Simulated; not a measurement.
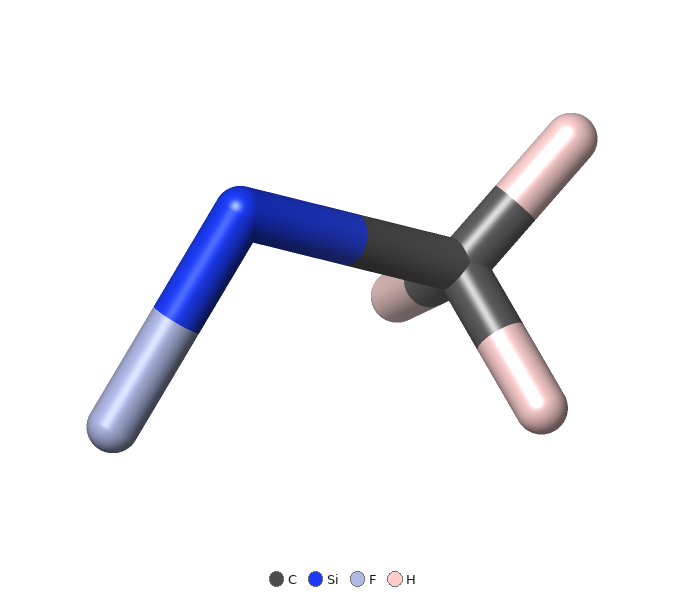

The picture shows the input geometry.

Input file:

```yaml
crystal:
  periodic: [false, false, false]
  atoms:
    - {symbol: C, position_ang: [-0.332974, 0.387825, -0.176012]}
    - {symbol: Si, position_ang: [0.467046, -0.578243, 1.232559]}
    - {symbol: F, position_ang: [1.360759, -1.593982, 0.341175]}
    - {symbol: H, position_ang: [-1.016978, 1.161885, 0.178990]}
    - {symbol: H, position_ang: [0.445847, 0.856965, -0.790109]}
    - {symbol: H, position_ang: [-0.881600, -0.298449, -0.832804]}
basis:
  gaussian: {orbitals: "6-31G*"}
hamiltonian: {xc: {name: revPBE}}
md: {timestep: 2 fs, n_steps: 50, ensemble: nvt_nose_hoover, temperature: 700, initial_velocities: maxwell_boltzmann, seed: 260}
```

It was started with:

```sh
dft run in.yaml --threads 4 --pin off --events-out ev --progress --plain --max-ram 10444MiB
```

What the program printed (its end):

```
mean field -11676.95731032 eV, -429.1202662284 hartree, gradient 2.6e-5 eV, S^2 0.000000; 1 other end points of the search recorded, 0 dependent functions left out
the calculation of the forces begins
reference -11676.95734117 eV, -429.1202673621 hartree; 16, 16 occupied and 39, 39 virtual orbitals, 629 factors
md step    50: t =   100.00 fs  T =   472.4 K  F+E_penalty+E_count = -11676.95731032 eV  E_kin = 0.244259 eV  conserved = -11676.81950605 eV  (26 SCF iters)
Total energy: -11676.95734117 eV, -429.1202673621 hartree
Atom 0 at    -0.282592     0.372949    -0.180093 Å, force    -0.012028    -0.458570     0.883580 eV/Å
Atom 1 at     0.340488    -0.648310     1.258855 Å, force     1.154477    -1.221202    -0.213977 eV/Å
Atom 2 at     1.488336    -1.472397     0.292417 Å, force    -0.633344     0.391432     0.944227 eV/Å
Atom 3 at     0.568086     1.066421    -0.224206 Å, force    -0.173996     0.756928    -0.400060 eV/Å
Atom 4 at    -0.232854    -0.298800    -1.027988 Å, force    -0.251598    -0.048439    -0.801512 eV/Å
Atom 5 at    -1.266639     0.790678     0.043210 Å, force    -0.083511     0.579852    -0.412259 eV/Å
Dipole moment:    -0.216175     0.220467    -0.070818 e Å
```

Self-consistency was reached.

Run time: the run behind this (6 atoms in its input) needed 26 s on 4 threads of Arm Neoverse N1. The host was shared, and the program was a development build.
